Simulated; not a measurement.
```sh
dft run in.yaml --threads 2 --pin off --events-out ev --progress --plain --max-ram 4352MiB
```

```yaml
crystal:
  periodic: [false, false, false]
  atoms:
    - {symbol: Cl, position_ang: [0.418775, -0.609258, 2.191430]}
    - {symbol: Si, position_ang: [0.075867, 0.733784, -2.129886]}
    - {symbol: C, position_ang: [-0.975554, -0.176699, -0.547331]}
    - {symbol: C, position_ang: [-1.577829, 0.000221, -1.672020]}
    - {symbol: H, position_ang: [1.108308, 0.695383, -0.974465]}
    - {symbol: H, position_ang: [1.014359, -0.777455, 3.319177]}
basis:
  gaussian: {orbitals: "def2-TZVPPD.json"}
total_charge: -1
hamiltonian: {xc: r2scan, dispersion: d4}
```

Describe the molecule in this file.

It has 6 atoms: 2 carbon, 2 hydrogen, 1 chlorine and 1 silicon (C2H2ClSi(-)). Judged by distances it falls into 2 fragments: HCl, C2HSi. The point group is Cs. All atoms lie on one plane.

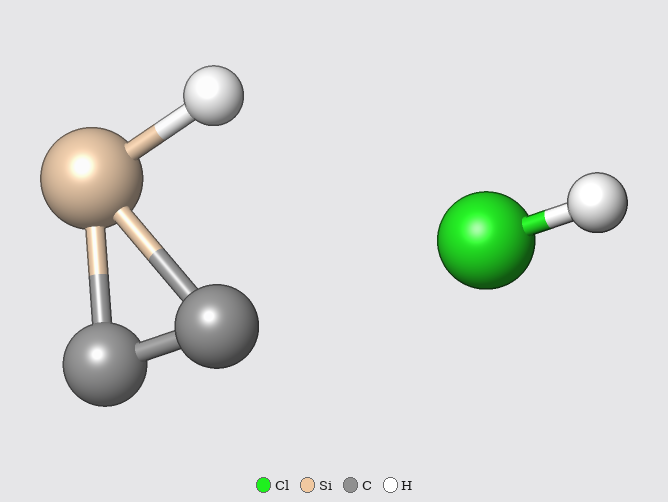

Time and hardware: a run of the r2SCAN-D4/def2-TZVPPD calculation behind this (6 atoms in its input) took 6.5 s of wall time on 2 threads of Intel Xeon Platinum 8175M. The host was shared with other jobs. The program was a development build.
